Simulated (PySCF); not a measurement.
# C2H6OSi: core binding energies at several levels of theory

Aim: compute the core binding energies of C2H6OSi (`C=CO[SiH3]`) at several levels, and see how far they spread and what each costs.

Computed with PySCF 2.14.0, with density-fitted response routines of our own, on a single molecule in the gas phase. Atoms count from 0, in the outputs and in this text.

### 1 The molecule as given

10 atoms, charge 0, multiplicity 1; geometry from: GFN2-xTB. The atoms were then displaced at random by about 0.01 Å, so the start is not that level's minimum.

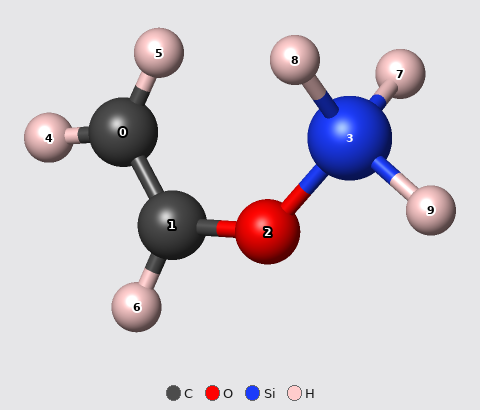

As it starts; carbon dark grey, oxygen red, silicon blue, hydrogen pink, atoms numbered.

### 2 Relaxing the molecule at PBE0-D3(BJ)/def2-SVP

Job settings and geometry (Å):

```
{"job": {"xc": "PBE0", "basis": "def2-SVP", "d3": "d3bj", "grid": 1, "shake": 0.01, "kind": "geom"}, "charge": 0, "multiplicity": 1}
C      1.643330    -0.136300     0.360890
C      0.947530     0.457760    -0.629090
O     -0.399080     0.465930    -0.794350
Si    -1.574370    -0.160900     0.073910
H      2.691830    -0.070720     0.383620
H      1.113910    -0.636760     1.141870
H      1.463840     0.997320    -1.424980
H     -1.478440    -1.615170     0.160650
H     -1.640690     0.400150     1.450000
H     -2.717440     0.277770    -0.743580
```

The run is started by

```console
> OMP_NUM_THREADS=1 python probes_run.py task.json out
```

This one command runs all jobs of the session in turn.

Standard output:

```text
step   0  E = -444.01819329  max force = 0.062622
step   1  E = -444.02718920  max force = 0.010308
step   2  E = -444.02755240  max force = 0.003146
step   3  E = -444.02755863  max force = 0.003269
step   4  E = -444.02763933  max force = 0.001353
step   5  E = -444.02765862  max force = 0.000635
step   6  E = -444.02766468  max force = 0.000335
optimisation converged
```

It took 15 s on 1 thread of Arm Neoverse V2, shared host; peak memory 0.38 GiB.

The steps of the relaxation:

| step | energy from step 0 (eV) | largest force component (eV/Å) |
| --- | --- | --- |
| 0 | 0.0000 | 3.2202 |
| 1 | -0.2448 | 0.5301 |
| 2 | -0.2547 | 0.1618 |
| 3 | -0.2548 | 0.1681 |
| 4 | -0.2570 | 0.0696 |
| 5 | -0.2576 | 0.0327 |
| 6 | -0.2577 | 0.0172 |

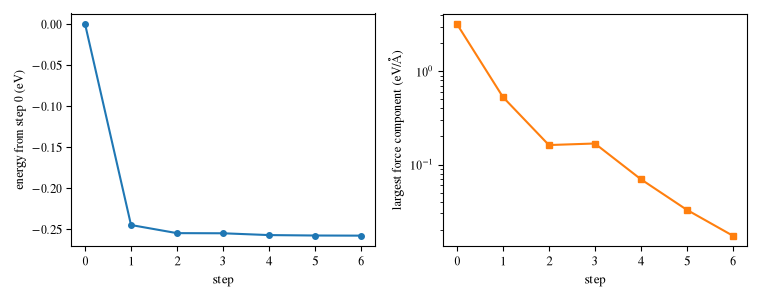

Energy and largest force along the relaxation.

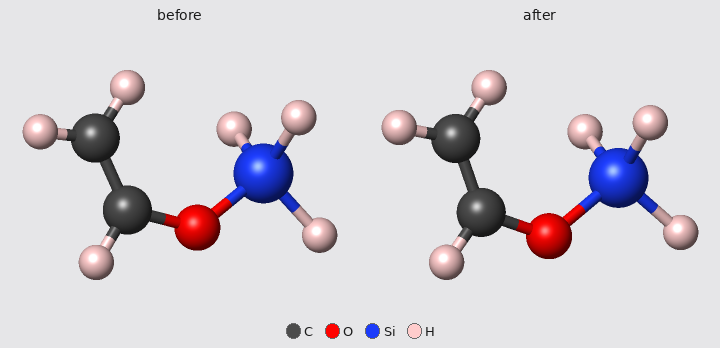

Before and after, at one scale.

Distances of close pairs at the start and the end, largest changes first:

| bond | before (Å) | after (Å) | change (Å) |
| --- | --- | --- | --- |
| O2–Si3 | 1.590 | 1.683 | +0.093 |
| C0–H4 | 1.051 | 1.090 | +0.040 |
| Si3–H7 | 1.460 | 1.493 | +0.033 |
| C0–H5 | 1.068 | 1.094 | +0.026 |
| Si3–H9 | 1.472 | 1.485 | +0.013 |
| C0–C1 | 1.348 | 1.336 | -0.012 |
| C1–O2 | 1.357 | 1.348 | -0.009 |
| Si3–H8 | 1.488 | 1.493 | +0.005 |

The next job starts from the end point, and lists it.

| at the end point | value |
| --- | --- |
| point group (found at 0.08 Å tolerance) | Cs |
| rotational constants (GHz, main isotopes) | 15.206, 3.773, 3.135 |
| dipole moment (D) | 0.55 |

### 3 Core holes by ΔSCF: SCAN, X2C

Job settings and geometry (Å):

```
{"job": {"kind": "xps"}, "charge": 0, "multiplicity": 1}
C      1.566979    -0.126566     0.399127
C      0.978815     0.467494    -0.642410
O     -0.341764     0.522945    -0.904984
Si    -1.573145    -0.145346     0.027890
H      2.653148    -0.095018     0.490347
H      1.005840    -0.651181     1.178007
H      1.564085     0.987328    -1.409066
H     -1.404274    -1.625206     0.128247
H     -1.565659     0.446564     1.398274
H     -2.829459     0.194875    -0.687776
```

With the program's defaults for keys left out, this is: delta-SCF UKS SCAN, pcX-2 on the ionised atom, pcseg-1 elsewhere, spin-free X2C.

Standard output:

```text
ground state, core basis on atom 0 (C), 121 functions
  cycle   1  E = -444.99025340  |g| = 5.99e-01
  cycle   2  E = -444.84801453  |g| = 1.04e+00
  cycle   3  E = -445.05792155  |g| = 1.71e-01
  cycle   4  E = -445.06316403  |g| = 7.48e-02
  cycle   5  E = -445.06451380  |g| = 2.49e-02
  cycle   6  E = -445.06467969  |g| = 5.83e-03
  cycle   7  E = -445.06468691  |g| = 6.83e-04
  cycle   8  E = -445.06468816  |g| = 1.71e-04
  E(ground) = -445.10302844 Eh
hole in C 1s of atom 0
  cycle   1  E = -433.83022415  |g| = 1.50e+00
  cycle   2  E = -433.01450057  |g| = 1.91e+00
  cycle   3  E = -434.25241419  |g| = 6.08e-01
  cycle   4  E = -434.32975490  |g| = 4.36e-01
  cycle   5  E = -434.40295334  |g| = 6.62e-02
  cycle   6  E = -434.40427147  |g| = 2.47e-02
  cycle   7  E = -434.40457364  |g| = 8.38e-03
  cycle   8  E = -434.40461789  |g| = 1.78e-03
  cycle   9  E = -434.40462281  |g| = 1.01e-03
  cycle  10  E = -434.40462442  |g| = 2.85e-04
  E(ion) = -434.44254965 Eh   <S^2> = 0.7768   hole on atom = 1.000   binding energy = 290.086 eV
ground state, core basis on atom 1 (C), 121 functions
  cycle   1  E = -445.06679100  |g| = 6.06e-02
  cycle   2  E = -445.06619619  |g| = 5.28e-02
  cycle   3  E = -445.06639527  |g| = 4.61e-02
  cycle   4  E = -445.06695081  |g| = 8.39e-03
  cycle   5  E = -445.06696525  |g| = 1.19e-03
  cycle   6  E = -445.06696497  |g| = 3.19e-04
  E(ground) = -445.10508820 Eh
hole in C 1s of atom 1
  cycle   1  E = -433.75814387  |g| = 1.51e+00
  cycle   2  E = -432.51034913  |g| = 2.16e+00
  cycle   3  E = -434.21642538  |g| = 4.76e-01
  cycle   4  E = -434.22358183  |g| = 4.45e-01
  cycle   5  E = -434.31806522  |g| = 1.20e-01
  cycle   6  E = -434.32407822  |g| = 2.84e-02
  cycle   7  E = -434.32456211  |g| = 1.40e-02
  cycle   8  E = -434.32483275  |g| = 8.02e-03
  cycle   9  E = -434.32502797  |g| = 5.53e-03
  cycle  10  E = -434.32515066  |g| = 3.26e-03
  cycle  11  E = -434.32516371  |g| = 1.04e-03
  cycle  12  E = -434.32516713  |g| = 3.41e-04
  E(ion) = -434.36224957 Eh   <S^2> = 0.8484   hole on atom = 1.000   binding energy = 292.328 eV
ground state, core basis on atom 2 (O), 121 functions
  cycle   1  E = -445.09641735  |g| = 1.04e-01
  cycle   2  E = -445.09400155  |g| = 1.18e-01
  cycle   3  E = -445.09595305  |g| = 6.75e-02
  cycle   4  E = -445.09693551  |g| = 1.07e-02
  cycle   5  E = -445.09696437  |g| = 2.02e-03
  cycle   6  E = -445.09696417  |g| = 3.40e-04
  E(ground) = -445.13233095 Eh
hole in O 1s of atom 2
  cycle   1  E = -424.46999272  |g| = 2.23e+00
  cycle   2  E = -423.73421355  |g| = 2.34e+00
  cycle   3  E = -425.09289812  |g| = 6.50e-01
  cycle   4  E = -425.13943939  |g| = 5.29e-01
  cycle   5  E = -425.29866588  |g| = 7.13e-02
  cycle   6  E = -425.30049996  |g| = 2.26e-02
  cycle   7  E = -425.30075550  |g| = 6.03e-03
  cycle   8  E = -425.30078077  |g| = 1.79e-03
  cycle   9  E = -425.30078715  |g| = 1.28e-03
  cycle  10  E = -425.30079426  |g| = 1.11e-03
  cycle  11  E = -425.30080628  |g| = 7.32e-04
  cycle  12  E = -425.30081396  |g| = 3.09e-04
  E(ion) = -425.33606921 Eh   <S^2> = 0.7660   hole on atom = 1.000   binding energy = 538.684 eV
ground state, core basis on atom 3 (Si), 132 functions
  cycle   1  E = -445.16143952  |g| = 3.02e-01
  cycle   2  E = -445.15741279  |g| = 1.76e-01
  cycle   3  E = -445.15441515  |g| = 2.05e-01
  cycle   4  E = -445.16268905  |g| = 3.49e-02
  cycle   5  E = -445.16300027  |g| = 9.32e-03
  cycle   6  E = -445.16302157  |g| = 1.13e-03
  cycle   7  E = -445.16302189  |g| = 3.47e-04
  E(ground) = -445.15965455 Eh
hole in Si 1s of atom 3
  cycle   1  E = -376.20855107  |g| = 4.35e+00
  cycle   2  E = -375.18975185  |g| = 2.37e+00
  cycle   3  E = -374.63041952  |g| = 1.95e+00
  cycle   4  E = -377.15879799  |g| = 4.51e-01
  cycle   5  E = -377.18162336  |g| = 4.33e-01
  cycle   6  E = -377.24486893  |g| = 1.38e-01
  cycle   7  E = -377.25386146  |g| = 4.62e-02
  cycle   8  E = -377.25476890  |g| = 2.50e-02
  cycle   9  E = -377.25509410  |g| = 3.62e-03
  cycle  10  E = -377.25510081  |g| = 7.96e-04
  cycle  11  E = -377.25510097  |g| = 1.98e-04
  E(ion) = -377.25921638 Eh   <S^2> = 0.7523   hole on atom = 1.000   binding energy = 1847.665 eV
hole in Si 2p of atom 3
  cycle   1  E = -440.86846931  |g| = 1.23e+00
  cycle   2  E = -439.59201224  |g| = 1.49e+00
  cycle   3  E = -440.81561204  |g| = 7.89e-01
  cycle   4  E = -441.14558053  |g| = 2.47e-01
  cycle   5  E = -441.15171188  |g| = 2.62e-01
  cycle   6  E = -441.18083103  |g| = 4.89e-02
  cycle   7  E = -441.18178551  |g| = 2.55e-02
  cycle   8  E = -441.18210717  |g| = 7.80e-03
  cycle   9  E = -441.18213840  |g| = 6.08e-04
  cycle  10  E = -441.18213896  |g| = 2.32e-04
  E(ion) = -441.18928115 Eh   <S^2> = 0.7515   hole on atom = 1.003   binding energy = 108.039 eV
  2p3/2 = 107.789 eV   2p1/2 = 108.415 eV
```

Wall time 19 s (1 thread of Arm Neoverse V2, shared host); peak memory 0.45 GiB.

The holes in one table. −ε is the ground-state orbital energy:

| hole | stands for | environment | ΔSCF (eV; 2p as the shell's mean) | −ε (eV) | ⟨S²⟩ |
| --- | --- | --- | --- | --- | --- |
| C1s on C0 | C0 | β carbon of an enol-ether or enamine type C=C | 290.09 | 273.3 | 0.777 |
| C1s on C1 | C1 | alkene carbon bearing oxygen | 292.33 | 275.4 | 0.848 |
| O1s on O2 | O2 | oxygen bonded to C, Si | 538.68 | 517.3 | 0.766 |
| Si1s on Si3 | Si3 | silicon bonded to O, 3 H | 1847.67 | 1794.1 | 0.752 |
| Si2p on Si3 | Si3 | silicon bonded to O, 3 H | 108.00 | 96.9 | 0.752 |

With the spin-orbit splitting: Si3 2p3/2 107.79, 2p1/2 108.41 eV. The table gives each 2p level as the mean over the whole 2p shell (two parts 2p3/2, one part 2p1/2), which differs a little from the single hole in the log.

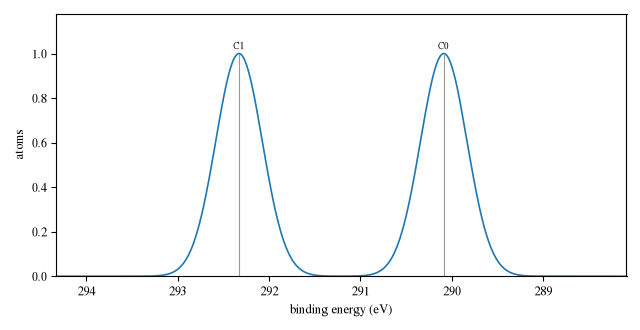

The C1s photoelectron lines, weighted by the number of atoms. Lines are broadened to a width of 0.60 eV (Gaussian).

### 4 Core holes by ΔSCF: B3LYP, X2C

The job, as its differences from that of step 3:

```diff
@@ -1,2 +1,2 @@
-{"job": {"kind": "xps"}, "charge": 0, "multiplicity": 1}
+{"job": {"kind": "xps", "xc": "B3LYP"}, "charge": 0, "multiplicity": 1}
 C      1.566979    -0.126566     0.399127
```

Method: delta-SCF UKS B3LYP, pcX-2 on the ionised atom, pcseg-1 elsewhere, spin-free X2C.

Standard output:

```text
ground state, core basis on atom 0 (C), 121 functions
  cycle   1  E = -445.09644614  |g| = 6.09e-01
  cycle   2  E = -444.98771591  |g| = 9.71e-01
  cycle   3  E = -445.16697049  |g| = 1.24e-01
  cycle   4  E = -445.16963797  |g| = 5.65e-02
  cycle   5  E = -445.17038743  |g| = 1.47e-02
  cycle   6  E = -445.17044204  |g| = 3.24e-03
  cycle   7  E = -445.17044602  |g| = 3.04e-04
  E(ground) = -445.17047804 Eh
hole in C 1s of atom 0
  cycle   1  E = -433.93838186  |g| = 1.51e+00
  cycle   2  E = -433.31788461  |g| = 1.81e+00
  cycle   3  E = -434.41472236  |g| = 4.75e-01
  cycle   4  E = -434.45551665  |g| = 3.59e-01
  cycle   5  E = -434.50390459  |g| = 4.63e-02
  cycle   6  E = -434.50461414  |g| = 1.81e-02
  cycle   7  E = -434.50478938  |g| = 2.89e-03
  cycle   8  E = -434.50479867  |g| = 1.07e-03
  cycle   9  E = -434.50480188  |g| = 5.13e-04
  cycle  10  E = -434.50480126  |g| = 1.47e-04
  E(ion) = -434.50480004 Eh   <S^2> = 0.7653   hole on atom = 1.000   binding energy = 290.228 eV
ground state, core basis on atom 1 (C), 121 functions
  cycle   1  E = -445.17232441  |g| = 4.52e-02
  cycle   2  E = -445.17219869  |g| = 3.09e-02
  cycle   3  E = -445.17231196  |g| = 2.12e-02
  cycle   4  E = -445.17241650  |g| = 5.61e-03
  cycle   5  E = -445.17242370  |g| = 7.64e-04
  cycle   6  E = -445.17242474  |g| = 1.35e-04
  E(ground) = -445.17235307 Eh
hole in C 1s of atom 1
  cycle   1  E = -433.86780852  |g| = 1.51e+00
  cycle   2  E = -433.02497655  |g| = 1.97e+00
  cycle   3  E = -434.35313592  |g| = 4.00e-01
  cycle   4  E = -434.38681601  |g| = 2.77e-01
  cycle   5  E = -434.42274190  |g| = 8.57e-02
  cycle   6  E = -434.42545686  |g| = 2.07e-02
  cycle   7  E = -434.42568987  |g| = 4.40e-03
  cycle   8  E = -434.42574652  |g| = 2.56e-03
  cycle   9  E = -434.42578229  |g| = 1.33e-03
  cycle  10  E = -434.42579207  |g| = 5.70e-04
  cycle  11  E = -434.42579248  |g| = 1.28e-04
  E(ion) = -434.42573090 Eh   <S^2> = 0.7821   hole on atom = 1.000   binding energy = 292.430 eV
ground state, core basis on atom 2 (O), 121 functions
  cycle   1  E = -445.20040414  |g| = 7.04e-02
  cycle   2  E = -445.19998988  |g| = 5.87e-02
  cycle   3  E = -445.20032364  |g| = 3.91e-02
  cycle   4  E = -445.20059248  |g| = 6.22e-03
  cycle   5  E = -445.20060256  |g| = 1.06e-03
  cycle   6  E = -445.20060268  |g| = 9.01e-05
  E(ground) = -445.20047593 Eh
hole in O 1s of atom 2
  cycle   1  E = -424.58881993  |g| = 2.24e+00
  cycle   2  E = -424.05039205  |g| = 2.27e+00
  cycle   3  E = -425.30971679  |g| = 4.85e-01
  cycle   4  E = -425.33325221  |g| = 3.88e-01
  cycle   5  E = -425.41324749  |g| = 4.33e-02
  cycle   6  E = -425.41389101  |g| = 1.17e-02
  cycle   7  E = -425.41396191  |g| = 2.07e-03
  cycle   8  E = -425.41396366  |g| = 3.76e-04
  E(ion) = -425.41372926 Eh   <S^2> = 0.7568   hole on atom = 1.000   binding energy = 538.425 eV
ground state, core basis on atom 3 (Si), 132 functions
  cycle   1  E = -445.24069669  |g| = 1.75e-01
  cycle   2  E = -445.23975099  |g| = 1.02e-01
  cycle   3  E = -445.23990917  |g| = 8.97e-02
  cycle   4  E = -445.24140975  |g| = 1.57e-02
  cycle   5  E = -445.24146040  |g| = 4.66e-03
  cycle   6  E = -445.24146594  |g| = 4.15e-04
  E(ground) = -445.24143753 Eh
hole in Si 1s of atom 3
  cycle   1  E = -376.32372626  |g| = 4.39e+00
  cycle   2  E = -376.26592012  |g| = 2.15e+00
  cycle   3  E = -376.98672053  |g| = 8.30e-01
  cycle   4  E = -377.36678372  |g| = 2.00e-01
  cycle   5  E = -377.38130938  |g| = 1.28e-01
  cycle   6  E = -377.38799049  |g| = 4.90e-02
  cycle   7  E = -377.38907373  |g| = 7.78e-03
  cycle   8  E = -377.38911378  |g| = 2.17e-03
  cycle   9  E = -377.38911670  |g| = 1.26e-03
  cycle  10  E = -377.38911800  |g| = 6.06e-04
  cycle  11  E = -377.38911798  |g| = 1.05e-04
  E(ion) = -377.38913682 Eh   <S^2> = 0.7518   hole on atom = 1.000   binding energy = 1846.355 eV
hole in Si 2p of atom 3
  cycle   1  E = -440.95391155  |g| = 1.22e+00
  cycle   2  E = -440.96590010  |g| = 9.73e-01
  cycle   3  E = -441.24691171  |g| = 2.27e-01
  cycle   4  E = -441.26600150  |g| = 1.16e-01
  cycle   5  E = -441.27032416  |g| = 4.37e-02
  cycle   6  E = -441.27117943  |g| = 1.34e-02
  cycle   7  E = -441.27126900  |g| = 2.87e-03
  cycle   8  E = -441.27127250  |g| = 6.59e-04
  cycle   9  E = -441.27127293  |g| = 1.75e-04
  E(ion) = -441.27127829 Eh   <S^2> = 0.7520   hole on atom = 1.002   binding energy = 108.034 eV
  2p3/2 = 107.785 eV   2p1/2 = 108.405 eV
```

Run time: 20 s. Hardware: 1 thread of Arm Neoverse V2, shared host; peak memory 0.46 GiB.

Binding energies by hole, beside the orbital energy of the ground state; the difference holds orbital relaxation and, for a density functional, its self-interaction error:

| hole | stands for | environment | ΔSCF (eV; 2p as the shell's mean) | −ε (eV) | ⟨S²⟩ |
| --- | --- | --- | --- | --- | --- |
| C1s on C0 | C0 | β carbon of an enol-ether or enamine type C=C | 290.23 | 276.7 | 0.765 |
| C1s on C1 | C1 | alkene carbon bearing oxygen | 292.43 | 278.7 | 0.782 |
| O1s on O2 | O2 | oxygen bonded to C, Si | 538.42 | 521.5 | 0.757 |
| Si1s on Si3 | Si3 | silicon bonded to O, 3 H | 1846.36 | 1803.7 | 0.752 |
| Si2p on Si3 | Si3 | silicon bonded to O, 3 H | 107.99 | 99.5 | 0.752 |

With the spin-orbit splitting: Si3 2p3/2 107.78, 2p1/2 108.41 eV. The table gives each 2p level as the mean over the whole 2p shell (two parts 2p3/2, one part 2p1/2), which differs a little from the single hole in the log.

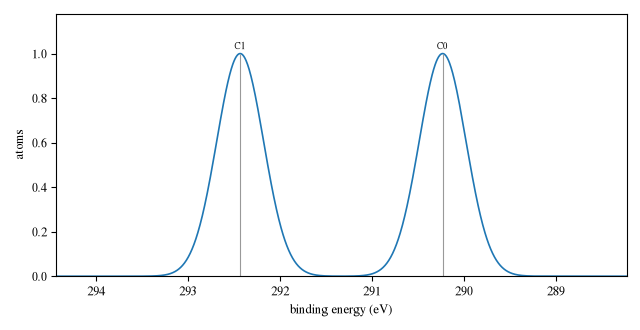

The C1s photoelectron lines, weighted by the number of atoms. Lines are broadened to a width of 0.60 eV (Gaussian).

### 5 Core holes by ΔSCF: PBE0, X2C

The job, as its differences from that of step 4:

```diff
@@ -1,2 +1,2 @@
-{"job": {"kind": "xps", "xc": "B3LYP"}, "charge": 0, "multiplicity": 1}
+{"job": {"kind": "xps", "xc": "PBE0"}, "charge": 0, "multiplicity": 1}
 C      1.566979    -0.126566     0.399127
```

Method: delta-SCF UKS PBE0, pcX-2 on the ionised atom, pcseg-1 elsewhere, spin-free X2C.

Standard output:

```text
ground state, core basis on atom 0 (C), 121 functions
  cycle   1  E = -444.77322450  |g| = 5.46e-01
  cycle   2  E = -444.71098330  |g| = 7.96e-01
  cycle   3  E = -444.83114639  |g| = 9.67e-02
  cycle   4  E = -444.83271863  |g| = 4.47e-02
  cycle   5  E = -444.83318975  |g| = 1.15e-02
  cycle   6  E = -444.83322296  |g| = 2.47e-03
  cycle   7  E = -444.83322324  |g| = 2.38e-04
  E(ground) = -444.83332292 Eh
hole in C 1s of atom 0
  cycle   1  E = -433.62239818  |g| = 1.51e+00
  cycle   2  E = -433.15541829  |g| = 1.69e+00
  cycle   3  E = -434.11049256  |g| = 4.39e-01
  cycle   4  E = -434.15253028  |g| = 3.06e-01
  cycle   5  E = -434.18787874  |g| = 4.15e-02
  cycle   6  E = -434.18848620  |g| = 1.51e-02
  cycle   7  E = -434.18861557  |g| = 3.05e-03
  cycle   8  E = -434.18863261  |g| = 1.32e-03
  cycle   9  E = -434.18863727  |g| = 5.83e-04
  cycle  10  E = -434.18863837  |g| = 1.67e-04
  E(ion) = -434.18870337 Eh   <S^2> = 0.7710   hole on atom = 1.000   binding energy = 289.655 eV
ground state, core basis on atom 1 (C), 121 functions
  cycle   1  E = -444.83559582  |g| = 6.06e-02
  cycle   2  E = -444.83546830  |g| = 3.09e-02
  cycle   3  E = -444.83548024  |g| = 2.96e-02
  cycle   4  E = -444.83569470  |g| = 4.86e-03
  cycle   5  E = -444.83570012  |g| = 4.33e-04
  E(ground) = -444.83570531 Eh
hole in C 1s of atom 1
  cycle   1  E = -433.55216820  |g| = 1.51e+00
  cycle   2  E = -432.89608401  |g| = 1.83e+00
  cycle   3  E = -434.04251136  |g| = 3.84e-01
  cycle   4  E = -434.08290410  |g| = 2.28e-01
  cycle   5  E = -434.10730471  |g| = 7.31e-02
  cycle   6  E = -434.10935888  |g| = 1.83e-02
  cycle   7  E = -434.10958534  |g| = 5.42e-03
  cycle   8  E = -434.10970111  |g| = 3.53e-03
  cycle   9  E = -434.10979134  |g| = 1.65e-03
  cycle  10  E = -434.10980589  |g| = 6.92e-04
  cycle  11  E = -434.10980638  |g| = 1.57e-04
  E(ion) = -434.10981681 Eh   <S^2> = 0.8025   hole on atom = 1.000   binding energy = 291.866 eV
ground state, core basis on atom 2 (O), 121 functions
  cycle   1  E = -444.86417657  |g| = 9.28e-02
  cycle   2  E = -444.86391568  |g| = 5.06e-02
  cycle   3  E = -444.86394709  |g| = 4.92e-02
  cycle   4  E = -444.86436700  |g| = 5.70e-03
  cycle   5  E = -444.86437367  |g| = 1.00e-03
  cycle   6  E = -444.86437411  |g| = 1.40e-04
  E(ground) = -444.86429345 Eh
hole in O 1s of atom 2
  cycle   1  E = -424.26631086  |g| = 2.24e+00
  cycle   2  E = -423.86988218  |g| = 2.15e+00
  cycle   3  E = -425.00896362  |g| = 4.43e-01
  cycle   4  E = -425.03650138  |g| = 3.31e-01
  cycle   5  E = -425.09410895  |g| = 3.75e-02
  cycle   6  E = -425.09459781  |g| = 9.16e-03
  cycle   7  E = -425.09464162  |g| = 1.80e-03
  cycle   8  E = -425.09464416  |g| = 4.14e-04
  E(ion) = -425.09442594 Eh   <S^2> = 0.7581   hole on atom = 1.000   binding energy = 537.965 eV
ground state, core basis on atom 3 (Si), 132 functions
  cycle   1  E = -444.90289875  |g| = 2.18e-01
  cycle   2  E = -444.90181537  |g| = 1.04e-01
  cycle   3  E = -444.90152253  |g| = 1.07e-01
  cycle   4  E = -444.90369905  |g| = 1.31e-02
  cycle   5  E = -444.90373819  |g| = 3.36e-03
  cycle   6  E = -444.90374087  |g| = 3.11e-04
  E(ground) = -444.90375678 Eh
hole in Si 1s of atom 3
  cycle   1  E = -376.01782825  |g| = 4.38e+00
  cycle   2  E = -376.46260123  |g| = 1.87e+00
  cycle   3  E = -376.94197760  |g| = 5.51e-01
  cycle   4  E = -377.04947091  |g| = 2.88e-01
  cycle   5  E = -377.07848093  |g| = 1.04e-01
  cycle   6  E = -377.08325321  |g| = 2.16e-02
  cycle   7  E = -377.08347165  |g| = 7.26e-03
  cycle   8  E = -377.08349611  |g| = 1.92e-03
  cycle   9  E = -377.08349764  |g| = 2.99e-04
  E(ion) = -377.08355733 Eh   <S^2> = 0.7519   hole on atom = 1.000   binding energy = 1845.482 eV
hole in Si 2p of atom 3
  cycle   1  E = -440.62970692  |g| = 1.22e+00
  cycle   2  E = -440.69987472  |g| = 8.85e-01
  cycle   3  E = -440.92870008  |g| = 1.95e-01
  cycle   4  E = -440.94262285  |g| = 9.89e-02
  cycle   5  E = -440.94584154  |g| = 3.58e-02
  cycle   6  E = -440.94642488  |g| = 9.92e-03
  cycle   7  E = -440.94647393  |g| = 2.19e-03
  cycle   8  E = -440.94647648  |g| = 6.56e-04
  cycle   9  E = -440.94647592  |g| = 1.88e-04
  E(ion) = -440.94652124 Eh   <S^2> = 0.7525   hole on atom = 1.002   binding energy = 107.682 eV
  2p3/2 = 107.434 eV   2p1/2 = 108.051 eV
```

Wall time 19 s (1 thread of Arm Neoverse V2, shared host); peak memory 0.46 GiB.

Binding energies by hole, beside the orbital energy of the ground state; the difference holds orbital relaxation and, for a density functional, its self-interaction error:

| hole | stands for | environment | ΔSCF (eV; 2p as the shell's mean) | −ε (eV) | ⟨S²⟩ |
| --- | --- | --- | --- | --- | --- |
| C1s on C0 | C0 | β carbon of an enol-ether or enamine type C=C | 289.65 | 278.1 | 0.771 |
| C1s on C1 | C1 | alkene carbon bearing oxygen | 291.87 | 280.1 | 0.803 |
| O1s on O2 | O2 | oxygen bonded to C, Si | 537.97 | 523.7 | 0.758 |
| Si1s on Si3 | Si3 | silicon bonded to O, 3 H | 1845.48 | 1807.4 | 0.752 |
| Si2p on Si3 | Si3 | silicon bonded to O, 3 H | 107.64 | 100.3 | 0.753 |

With the spin-orbit splitting: Si3 2p3/2 107.43, 2p1/2 108.05 eV. The table gives each 2p level as the mean over the whole 2p shell (two parts 2p3/2, one part 2p1/2), which differs a little from the single hole in the log.

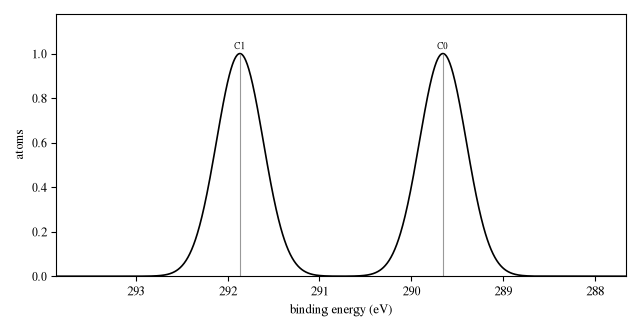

The C1s photoelectron lines, weighted by the number of atoms. Lines are broadened to a width of 0.60 eV (Gaussian).

(Part 1 of 3 ends here.)
